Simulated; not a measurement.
# Converging the field response of a ZnF2 (110) film

Aim: a convergence study of the equivalent conductor thickness of a ZnF2 (110) film, with the cost of each setting.

Main program and level: unnamed code; plane-wave DFT, PBE, built-in PAW, in the first sound run; inputs show where later runs differ.

## 1. Set-up

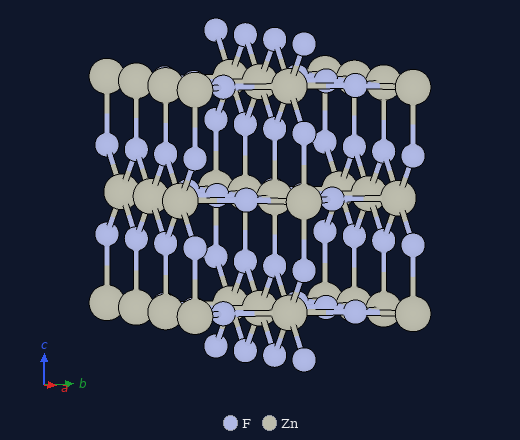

The cell as given, from the side, with the c axis up (fluorine light blue, zinc light grey). 3×1×1 cells are drawn. Some periodic images of atoms are drawn too.

The cell holds 18 atoms: 12 F and 6 Zn. Cell: a = 3.134 Å, b = 6.652 Å, c = 27.274 Å, α = 90.0°, β = 90.0°, γ = 90.0°. It derives from ZnF2 (rutile ZnF2). Vacuum lies along c.

## 2. Run, setting first choice

The first choice: the default cutoff of 420 eV, a 8×4×1 mesh, 18 Å of vacuum, 0.1 V/Å and a tight threshold. Each later run changes one input against this one; other functionals and files bring their own cutoffs.

File input.yaml:

```yaml
crystal:
  lattice:
    - [3.134, 0.0, 0.0]
    - [0.0, 6.6524606, 0.0]
    - [0.0, 0.0, 27.2735300728]
  atoms:
    - { symbol: F, position: [0.0, 0.5, 0.3299902864] }
    - { symbol: Zn, position: [0.0, 0.0, 0.3780418123] }
    - { symbol: Zn, position: [0.5, 0.5, 0.3780418123] }
    - { symbol: F, position: [0.5, 0.803, 0.3780418123] }
    - { symbol: F, position: [0.5, 0.197, 0.3780418123] }
    - { symbol: F, position: [0.0, 0.5, 0.4260933383] }
    - { symbol: F, position: [0.0, 0.0, 0.4519484741] }
    - { symbol: Zn, position: [0.0, 0.5, 0.5] }
    - { symbol: Zn, position: [0.5, 0.0, 0.5] }
    - { symbol: F, position: [0.5, 0.303, 0.5] }
    - { symbol: F, position: [0.5, 0.697, 0.5] }
    - { symbol: F, position: [0.0, 0.0, 0.5480515259] }
    - { symbol: F, position: [0.0, 0.5, 0.5739066617] }
    - { symbol: Zn, position: [0.0, 0.0, 0.6219581877] }
    - { symbol: Zn, position: [0.5, 0.5, 0.6219581877] }
    - { symbol: F, position: [0.5, 0.803, 0.6219581877] }
    - { symbol: F, position: [0.5, 0.197, 0.6219581877] }
    - { symbol: F, position: [0.0, 0.5, 0.6700097136] }
kpoints:
  mp_grid: { grid: [8, 4, 1] }
hamiltonian:
  xc: pbe
scf:
  occupations: { method: fixed }
  convergence: { dr2_threshold: 1.0e-10 }
efield:
  axis: 3
  dipole_correction: true
  ramp_position: 0.97
  ramp_width: 0.06
  amplitude: 0.1
output:
  write_potential: true
  write_density: true
  volumetric_format: npy
```

The run is started by

```console
$ dft run input.yaml --threads 4 --pin off --max-ram 6144MiB --backend cpu --events-out ev --progress --plain --runs-dir out
```

Numbers of over 12 decimals in the logs are rounded to 6 here.

Output:

```text
Engine: dft, x86_64-unknown-linux-gnu
Pseudopotentials: kind: paw
Pseudopotential: F, paw, valence charge 7, recommended cutoff 420 eV (normal), F.paw
Pseudopotential: Zn, paw, valence charge 12, recommended cutoff 420 eV (normal), Zn.paw
Functional definition: PBE
  parameter kappa = 0.804
  parameter beta = 0.066725
  exchange = pbe_x(kappa = kappa, mu = beta*pi^2/3)
  correlation = pbe_c(beta = beta)
Crystal: 18 atoms, lattice volume = 568.621 Å³
Basis set: ecut = 420 eV, 11135 PW (Γ)
Bands: 96, of which v1, the nominal top of the filled ones, is band 78 counted from 1 (77 counted from 0)
Symmetry: 4 space group operations
k-points: 15 of 32
Non-local potential: F, projectors of the file, l = 0: 2, l = 1: 2, l = 2: 1
Non-local potential: Zn, projectors of the file, l = 0: 2, l = 1: 2, l = 2: 3, l = 3: 1
PAW form: soft (Blöchl's): semilocal exchange-correlation on the pseudo side does not see the compensation charge
PAW one-centre angular grid: F, 110 points (default); XC on 64 Gauss nodes
PAW one-centre angular grid: Zn, 590 points (default); XC on 64 Gauss nodes
Initial density: superposition of atomic densities (neutral atoms: chi_scale 0, normalization atom, screened)
Initial wavefunctions: pseudopotential atomic-orbital guess
Functional: x = pbe(κ = 0.804, μ = 0.219515), c = pbe(β = 0.066725)
SCF iter   1: F=—  HF=-29630.167468 eV  |F-HF|=—  |Δ(HF+E_count)|=         —  Δρ=7.51e-2  dr2=2.90e1  ethr=3.10e-3  p=0.112 e·Å  D=3.56e-2 V/Å  ΔV_dip=-0.97 eV  dr2_dipole=1.64e-3  V_vac-E_F(+/−)=9.47/8.01 eV  ⟨swp⟩=5.1  Hψ=5016  notcnv=0  defer=240
efield: sawtooth ramp at fractional position 0.9700 (set: `efield.ramp_position`, or a place that a band, a saddle search or an elastic batch's reference lends), width 0.0600; the density the first Hamiltonian is built on has a dipole p = 0.112 e·Å; the dipole correction subtracts the counter field D = 3.56e-2 V/Å, which shifts the + side's vacuum level by -0.97 eV against the − side's; the planar-averaged density in the ramp window peaks in size at 6.5e-6 e/Å³
preconditioner: auto → Resta (q_TF=auto, 2.199 Å⁻¹)  ε∞=2.6  [insulator: Δε(μ)=3.821 eV  Ē_g=15.333 eV  n_scr=84 (ndim 8)  ℏωp=19.4 eV  f_vac=0.612  ε∞_Penn≈2.6  vacuum switching on, ρ_ref=1.7e-2 e/Å³]
SCF iter   2: F=—  HF=-29621.465905 eV  |F-HF|=—  |Δ(HF+E_count)|=    8.70e0  Δρ=3.37e-2  dr2=2.20e0  ethr=3.10e-3  p=0.089 e·Å  D=2.83e-2 V/Å  ΔV_dip=-0.77 eV  dr2_dipole=2.27e-4  V_vac-E_F(+/−)=8.58/6.92 eV  ⟨swp⟩=3.4  Hψ=3373  notcnv=0  defer=240  κ⁻¹=1.0e0(r=1)
SCF iter   3: F=—  HF=-29620.972138 eV  |F-HF|=—  |Δ(HF+E_count)|=   4.94e-1  Δρ=1.26e-2  dr2=5.81e-1  ethr=1.41e-3  p=0.081 e·Å  D=2.59e-2 V/Å  ΔV_dip=-0.71 eV  dr2_dipole=8.13e-5  V_vac-E_F(+/−)=8.79/7.06 eV  ⟨swp⟩=2.1  Hψ=2714  notcnv=0  defer=240  κ⁻¹=1.6e-2(r=2)
SCF iter   4: F=—  HF=-29620.875849 eV  |F-HF|=—  |Δ(HF+E_count)|=   9.63e-2  Δρ=3.84e-3  dr2=4.25e-2  ethr=3.73e-4  p=0.071 e·Å  D=2.27e-2 V/Å  ΔV_dip=-0.62 eV  dr2_dipole=1.62e-6  V_vac-E_F(+/−)=8.69/6.87 eV  ⟨swp⟩=3.0  Hψ=2344  notcnv=0  defer=240  κ⁻¹=2.8e-3(r=3)
SCF iter   5: F=—  HF=-29620.868303 eV  |F-HF|=—  |Δ(HF+E_count)|=   7.55e-3  Δρ=1.28e-3  dr2=5.29e-3  ethr=2.72e-5  p=0.071 e·Å  D=2.27e-2 V/Å  ΔV_dip=-0.62 eV  dr2_dipole=7.41e-7  V_vac-E_F(+/−)=8.67/6.86 eV  ⟨swp⟩=2.0  Hψ=2617  notcnv=0  defer=240  κ⁻¹=4.8e-5(r=4)
SCF iter   6: F=—  HF=-29620.869482 eV  |F-HF|=—  |Δ(HF+E_count)|=   1.18e-3  Δρ=2.32e-4  dr2=1.84e-4  ethr=3.39e-6  p=0.072 e·Å  D=2.30e-2 V/Å  ΔV_dip=-0.63 eV  dr2_dipole=3.48e-9  V_vac-E_F(+/−)=8.64/6.84 eV  ⟨swp⟩=2.0  Hψ=2275  notcnv=0  defer=240  κ⁻¹=1.4e-5(r=5)
SCF iter   7: F=—  HF=-29620.869561 eV  |F-HF|=—  |Δ(HF+E_count)|=   7.81e-5  Δρ=7.72e-5  dr2=2.05e-5  ethr=1.18e-7  p=0.072 e·Å  D=2.30e-2 V/Å  ΔV_dip=-0.63 eV  dr2_dipole=1.38e-8  V_vac-E_F(+/−)=8.64/6.83 eV  ⟨swp⟩=2.0  Hψ=2418  notcnv=0  defer=240  κ⁻¹=7.4e-7(r=6)
SCF iter   8: F=—  HF=-29620.869586 eV  |F-HF|=—  |Δ(HF+E_count)|=   2.53e-5  Δρ=4.94e-5  dr2=5.36e-6  ethr=1.31e-8  p=0.072 e·Å  D=2.30e-2 V/Å  ΔV_dip=-0.63 eV  dr2_dipole=7.65e-10  V_vac-E_F(+/−)=8.63/6.83 eV  ⟨swp⟩=2.0  Hψ=2270  notcnv=0  defer=218  κ⁻¹=1.5e-7(r=7)
SCF iter   9: F=—  HF=-29620.869774 eV  |F-HF|=—  |Δ(HF+E_count)|=   1.88e-4  Δρ=1.74e-5  dr2=1.12e-6  ethr=3.44e-9  p=0.072 e·Å  D=2.30e-2 V/Å  ΔV_dip=-0.63 eV  dr2_dipole=1.45e-10  V_vac-E_F(+/−)=8.63/6.83 eV  ⟨swp⟩=2.0  Hψ=2315  notcnv=0  defer=213  κ⁻¹=4.7e-8(r=8)
SCF iter  10: F=—  HF=-29620.869775 eV  |F-HF|=—  |Δ(HF+E_count)|=   4.85e-7  Δρ=1.07e-5  dr2=3.76e-7  ethr=7.21e-10  p=0.072 e·Å  D=2.30e-2 V/Å  ΔV_dip=-0.63 eV  dr2_dipole=1.42e-11  V_vac-E_F(+/−)=8.63/6.83 eV  ⟨swp⟩=2.0  Hψ=2260  notcnv=0  defer=213  κ⁻¹=4.8e-8(r=8)
SCF iter  11: F=—  HF=-29620.869774 eV  |F-HF|=—  |Δ(HF+E_count)|=   6.80e-8  Δρ=1.20e-6  dr2=3.13e-9  ethr=2.41e-10  p=0.072 e·Å  D=2.30e-2 V/Å  ΔV_dip=-0.63 eV  dr2_dipole=2.21e-15  V_vac-E_F(+/−)=8.63/6.83 eV  ⟨swp⟩=2.0  Hψ=2245  notcnv=0  defer=213  κ⁻¹=3.9e-8(r=8)
SCF iter  12: F=—  HF=-29620.869774 eV  |F-HF|=—  |Δ(HF+E_count)|=   5.95e-9  Δρ=1.05e-6  dr2=2.58e-9  ethr=2.01e-12  p=0.072 e·Å  D=2.30e-2 V/Å  ΔV_dip=-0.63 eV  dr2_dipole=5.18e-13  V_vac-E_F(+/−)=8.63/6.83 eV  ⟨swp⟩=3.2  Hψ=2672  notcnv=0  defer=213  κ⁻¹=3.2e-8(r=8)
SCF iter  13: F=—  HF=-29620.869774 eV  |F-HF|=—  |Δ(HF+E_count)|=   1.56e-9  Δρ=3.72e-7  dr2=3.94e-10  ethr=1.65e-12  p=0.072 e·Å  D=2.30e-2 V/Å  ΔV_dip=-0.63 eV  dr2_dipole=1.51e-15  V_vac-E_F(+/−)=8.63/6.83 eV  ⟨swp⟩=2.2  Hψ=2035  notcnv=0  defer=213  κ⁻¹=7.7e-8(r=8)
SCF iter  14: F=-29620.869774 eV  HF=-29620.869774 eV  |F-HF|=4.37e-11  |Δ(HF+E_count)|=  2.22e-10  Δρ=9.38e-8  dr2=2.44e-11  ethr=1.00e-12  p=0.072 e·Å  D=2.30e-2 V/Å  ΔV_dip=-0.63 eV  dr2_dipole=5.60e-15  V_vac-E_F(+/−)=8.63/6.83 eV  ⟨swp⟩=17.7  Hψ=7373  notcnv=0
SCF 1 converged in 14 iterations: F = -29620.869774 eV  dr2 = 2.44e-11
  greatest PAW one-centre occupation: 0.995 electrons in one spin orbital (limit 2), on the Zn atom at site 13 (counted from 0), in its partial waves of l = 2
WARN: The output density's exchange-correlation potential varies sharply where the density is thin. Do not read a vacuum level from v_tot or v_xc, or from such a field of the output density. On a cell that repeats whose density bears no net charge and no dipole along the vacuum's axis use v_es (v_loc + v_h of the components); under efield.dipole_correction with no amplitude use v_es + v_field, which holds any externa [...]
SCF converged after 14 iterations
Stability not checked: this state was not tested for a lower state beside it, because the mixer in use, unlike msr1, does not test its closes by its own steps (another_mixer; see scf.mixing.algorithm and scf.lower_state_search)
Free energy (F): -29620.869774 eV
Harris-Foulkes:  -29620.869774 eV  (|F-HF|=4.37e-11)
Internal energy: -29620.869774 eV  (E = F + TS)
E sigma→0 (E₀):  -29620.869774 eV
Fermi energy:    -3.143723 eV
Dipole field:    D = 0.022976 V/Å  (p = 0.072200 e·Å, saw-weighted, corrected)
Work function:   not extracted (applied field tilts the vacuum); planar V_es + V_field profile in the machine report
Levels:          The Fermi level and band energies are counted from a zero that moves with the ramp; work functions are not
--- Per-component energies (eV) ---
  E_band       = -1519.869485
  E_kinetic    = 3258.985825
  E_local      = -215454.476255  (includes V_loc(G=0)·N_el)
  E_nonlocal   = 4628.747249
  E_hartree    = 105417.898905
  E_xc         = -1764.866113
  E_vxc        = -1519.319122  (∫ρ·V_xc dr)
  E_paw        = -13430.012467  (= ΣΔE_a)
  E_vpaw       = -3269.621758  (= ΣTr[D̂ρ^β])
  E_aug_tail   = 0.022447  (compensation charges beyond the density's cutoff)
  E_efield     = -0.006391  (sawtooth field / dipole correction)
  E_vefield    = -0.005561  (∫n·V_field dr)
  E_ewald      = 87722.837025
  E_smearing   = -0.000000  (= −TS)
  E_closure    = 0.000000  (closes the sum)
  Σ components = -29620.869774   (vs F -29620.869774, Δ=0.00e0)
--- Band table (eV; the first three rows and the last of 15) ---
  k-point 0: bands = [... 74 lower, -3.9708, -3.8616, -3.4529, -3.1466, -0.7287, -0.2249, 1.1649, 3.1178, ... 14 higher]
  k-point 1: bands = [... 74 lower, -3.9289, -3.8212, -3.4516, -3.1452, -0.4468, -0.0330, 1.2991, 2.5069, ... 14 higher]
  k-point 2: bands = [... 74 lower, -3.9133, -3.7601, -3.4503, -3.1437, -0.0861, 0.2343, 1.4360, 1.9531, ... 14 higher]
  k-point 14: bands = [... 74 lower, -3.8120, -3.8074, -3.7117, -3.4581, 2.0350, 2.3435, 4.4985, 4.5478, ... 14 higher]
```

The job ended after 17 s (4 threads of Intel Xeon Platinum 8559C (Emerald Rapids), shared host; peak memory 1.8 GiB).

Numbers from this step:

```
gap on the k-mesh                       : 2.415 eV
dipole along the normal                 : 0.07220 e·Å
equivalent conductor thickness p/(ε₀AE) : 6.266 Å
```

Running mean over 3.326 Å of the planar mean, with the applied field; the ramp of the sawtooth is left out. The electron's electrostatic potential energy less the highest filled level by z:

| z (Å) | electron's electrostatic potential energy less the highest filled level (eV) |
| --- | --- |
| 4 | 7.08 |
| 5 | 7.18 |
| 6 | 7.28 |
| 7 | 7.14 |
| 8 | 5.68 |
| 9 | 1.11 |
| 10 | -1.11 |
| 11 | -1.62 |
| 12 | -1.61 |
| 13 | -1.54 |
| 14 | -1.50 |
| 15 | -1.48 |
| 16 | -1.44 |
| 17 | -1.15 |
| 18 | 0.502 |
| 19 | 5.26 |
| 20 | 7.52 |
| 21 | 8.14 |
| 22 | 8.26 |
| 23 | 8.36 |
| 24 | 8.46 |

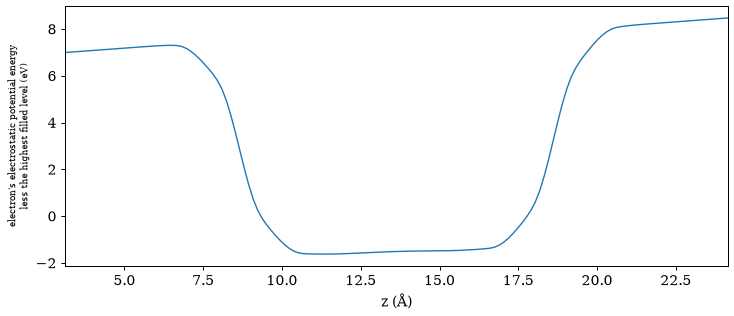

Electron's electrostatic potential energy less the highest filled level, plotted against z.

The dipole corresponds to a conductor 6.266 Å thick.

## 3. Run, box 27.3 Å

input.yaml: that of step 2 with these lines changed.

```diff
@@ -37,2 +37,4 @@
   amplitude: 0.1
+basis:
+  ecutwfc: "250 eV"
 output:
```

Output:

```text
Warning: basis.ecutwfc = 250 eV is below the records' recommended 420 eV, and the density's cutoff is lower with it unless basis.ecutrho_ratio is high enough to keep the records' density cutoff: compare with a run at a higher cutoff
[...]
k-point 0: bands = [... 74 lower, -4.2660, -4.0732, -3.7565, -3.4347, -0.9061, -0.3849, 1.0112, 2.9544, ... 14 higher]
  k-point 1: bands = [... 74 lower, -4.1890, -4.0559, -3.7588, -3.4357, -0.6175, -0.1878, 1.1341, 2.3596, ... 14 higher]
  k-point 2: bands = [... 74 lower, -4.0785, -4.0432, -3.7546, -3.4316, -0.2215, 0.1094, 1.2800, 1.8175, ... 14 higher]
  k-point 14: bands = [... 74 lower, -4.2262, -4.1651, -3.8656, -3.8230, 1.9117, 2.2265, 4.3782, 4.4241, ... 14 higher]
[key lines of the parts left out:]
SCF converged after 13 iterations
Free energy (F): -29581.582172 eV
Fermi energy:    -3.431625 eV
Dipole field:    D = 0.022492 V/Å  (p = 0.070680 e·Å, saw-weighted, corrected)
```

Elapsed: 7.5 s, on 4 threads; peak memory 1.1 GiB.

The dipole corresponds to a conductor 6.134 Å thick, -2.11 % from the first choice, at 0.44 times its CPU time.

## 4. Single point, box 27.3 Å

input.yaml: that of step 3 with these lines changed.

```diff
@@ -38,3 +38,3 @@
 basis:
-  ecutwfc: "250 eV"
+  ecutwfc: "330 eV"
 output:
```

Output:

```text
[...]
Crystal: 18 atoms, lattice volume = 568.621 Å³
Basis set: ecut = 330 eV, 7739 PW (Γ)
Bands: 96, of which v1, the nominal top of the filled ones, is band 78 counted from 1 (77 counted from 0)
Symmetry: 4 space group operations
k-points: 15 of 32
[...]
k-point 0: bands = [... 74 lower, -3.9899, -3.8720, -3.4807, -3.1735, -0.7483, -0.2419, 1.1480, 3.0976, ... 14 higher]
  k-point 1: bands = [... 74 lower, -3.9449, -3.8392, -3.4823, -3.1749, -0.4650, -0.0497, 1.2812, 2.4875, ... 14 higher]
  k-point 2: bands = [... 74 lower, -3.9280, -3.7803, -3.4807, -3.1731, -0.1023, 0.2187, 1.4173, 1.9355, ... 14 higher]
  k-point 14: bands = [... 74 lower, -3.8361, -3.8356, -3.7230, -3.4810, 2.0232, 2.3326, 4.4821, 4.5316, ... 14 higher]
[key lines of the parts left out:]
SCF converged after 14 iterations
Free energy (F): -29617.888051 eV
Fermi energy:    -3.173118 eV
Dipole field:    D = 0.022936 V/Å  (p = 0.072074 e·Å, saw-weighted, corrected)
```

It took 11 s on 4 threads; peak memory 1.4 GiB; 44 s of CPU time.

The dipole corresponds to a conductor 6.255 Å thick, -0.17 % from the first choice, at 0.67 times its CPU time.

## 5. Run, box 27.3 Å (run 2)

input.yaml: that of step 4 with these lines changed.

```diff
@@ -38,3 +38,3 @@
 basis:
-  ecutwfc: "330 eV"
+  ecutwfc: "600 eV"
 output:
```

Output:

```text
[...]
Crystal: 18 atoms, lattice volume = 568.621 Å³
Basis set: ecut = 600 eV, 18987 PW (Γ)
Bands: 96, of which v1, the nominal top of the filled ones, is band 78 counted from 1 (77 counted from 0)
Symmetry: 4 space group operations
k-points: 15 of 32
[...]
k-point 0: bands = [... 74 lower, -3.9717, -3.8617, -3.4542, -3.1478, -0.7276, -0.2238, 1.1660, 3.1186, ... 14 higher]
  k-point 1: bands = [... 74 lower, -3.9294, -3.8219, -3.4529, -3.1464, -0.4456, -0.0318, 1.3002, 2.5079, ... 14 higher]
  k-point 2: bands = [... 74 lower, -3.9135, -3.7612, -3.4516, -3.1450, -0.0849, 0.2356, 1.4370, 1.9544, ... 14 higher]
  k-point 14: bands = [... 74 lower, -3.8129, -3.8090, -3.7119, -3.4590, 2.0365, 2.3450, 4.5003, 4.5504, ... 14 higher]
[key lines of the parts left out:]
SCF converged after 14 iterations
Free energy (F): -29620.965839 eV
Fermi energy:    -3.144996 eV
Dipole field:    D = 0.022976 V/Å  (p = 0.072201 e·Å, saw-weighted, corrected)
```

It took 31 s on 4 threads; peak memory 2.8 GiB.

The dipole corresponds to a conductor 6.266 Å thick, +0.00 % from the first choice, at 1.8 times its CPU time.

## 6. Run, box 27.3 Å (run 3)

input.yaml: that of step 5 with these lines changed.

```diff
@@ -25,3 +25,3 @@
 kpoints:
-  mp_grid: { grid: [8, 4, 1] }
+  mp_grid: { grid: [1, 1, 1] }
 hamiltonian:
@@ -37,4 +37,2 @@
   amplitude: 0.1
-basis:
-  ecutwfc: "600 eV"
 output:
```

Output:

```text
[...]
Crystal: 18 atoms, lattice volume = 568.621 Å³
Basis set: ecut = 420 eV, 11135 PW (Γ)
Bands: 96, of which v1, the nominal top of the filled ones, is band 78 counted from 1 (77 counted from 0)
Symmetry: 4 space group operations
k-points: 1
[...]
Internal energy: -29611.679717 eV  (E = F + TS)
E sigma→0 (E₀):  -29611.679717 eV
Fermi energy:    -3.046040 eV
Dipole field:    D = 0.025158 V/Å  (p = 0.079055 e·Å, saw-weighted, corrected)
Work function:   not extracted (applied field tilts the vacuum); planar V_es + V_field profile in the machine report
[...]
--- Band table (eV) ---
  k-point 0: bands = [... 74 lower, -3.9987, -3.7922, -3.3082, -3.0460, -0.6618, -0.1692, 1.2647, 3.1891, ... 14 higher]
[key lines of the parts left out:]
SCF converged after 14 iterations
Free energy (F): -29611.679717 eV
```

Elapsed: 1.7 s, on 4 threads; peak memory 0.61 GiB; 5.2 s of CPU time.

The dipole corresponds to a conductor 6.861 Å thick, +9.49 % from the first choice, at 0.079 times its CPU time.

## 7. Run, box 27.3 Å (run 4)

input.yaml: that of step 6 with these lines changed.

```diff
@@ -25,3 +25,3 @@
 kpoints:
-  mp_grid: { grid: [1, 1, 1] }
+  mp_grid: { grid: [2, 1, 1] }
 hamiltonian:
```

Output:

```text
[...]
Crystal: 18 atoms, lattice volume = 568.621 Å³
Basis set: ecut = 420 eV, 11135 PW (Γ)
Bands: 96, of which v1, the nominal top of the filled ones, is band 78 counted from 1 (77 counted from 0)
Symmetry: 4 space group operations
k-points: 2
[...]
Dipole field:    D = 0.023385 V/Å  (p = 0.073484 e·Å, saw-weighted, corrected)
Work function:   not extracted (applied field tilts the vacuum); planar V_es + V_field profile in the machine report
[...]
--- Band table (eV) ---
  k-point 0: bands = [... 74 lower, -3.9790, -3.8492, -3.4414, -3.1464, -0.6698, -0.1693, 1.2294, 3.1693, ... 14 higher]
  k-point 1: bands = [... 74 lower, -4.0407, -3.8185, -3.7032, -3.4710, 2.0777, 2.3798, 4.0593, 4.3934, ... 14 higher]
[key lines of the parts left out:]
SCF converged after 14 iterations
Free energy (F): -29620.344814 eV
Fermi energy:    -3.146419 eV
```

It took 2.5 s on 4 threads; peak memory 0.92 GiB.

The dipole corresponds to a conductor 6.378 Å thick, +1.78 % from the first choice, at 0.13 times its CPU time.

## 8. Single point, box 27.3 Å (run 2)

input.yaml: that of step 7 with these lines changed.

```diff
@@ -25,3 +25,3 @@
 kpoints:
-  mp_grid: { grid: [2, 1, 1] }
+  mp_grid: { grid: [4, 2, 1] }
 hamiltonian:
```

Output:

```text
[...]
Crystal: 18 atoms, lattice volume = 568.621 Å³
Basis set: ecut = 420 eV, 11135 PW (Γ)
Bands: 96, of which v1, the nominal top of the filled ones, is band 78 counted from 1 (77 counted from 0)
Symmetry: 4 space group operations
k-points: 6 of 8
[...]
k-point 0: bands = [... 74 lower, -3.9706, -3.8611, -3.4518, -3.1458, -0.7279, -0.2244, 1.1661, 3.1189, ... 14 higher]
  k-point 1: bands = [... 74 lower, -3.9128, -3.7600, -3.4491, -3.1429, -0.0854, 0.2348, 1.4374, 1.9545, ... 14 higher]
  k-point 2: bands = [... 74 lower, -4.1206, -3.8171, -3.7722, -3.5141, 0.6405, 0.9633, 2.1501, 3.7583, ... 14 higher]
  k-point 5: bands = [... 74 lower, -3.8113, -3.8070, -3.7112, -3.4575, 2.0356, 2.3439, 4.5003, 4.5494, ... 14 higher]
[key lines of the parts left out:]
SCF converged after 14 iterations
Free energy (F): -29620.866197 eV
Fermi energy:    -3.142892 eV
Dipole field:    D = 0.022986 V/Å  (p = 0.072231 e·Å, saw-weighted, corrected)
```

Wall time 6 s (4 threads); peak memory 1.3 GiB.

The dipole corresponds to a conductor 6.269 Å thick, +0.04 % from the first choice, at 0.34 times its CPU time.

[end of part 1 of 3]

[Logs are printed without paths, hosts, clocks, repeated set-up lines and the standing remarks that a program may print on its own settings, such as how far it seeks lower states.]

[Hosts, paths, dates, database ids (printed as entryN), source tags and the programs' standing remarks are cut or masked in the printed files.]

[Maps of the electrostatic potential energy from the program leave out the sawtooth potential of an applied field or a dipole correction, so their vacuum need not be flat; planar profiles and work functions include it.]
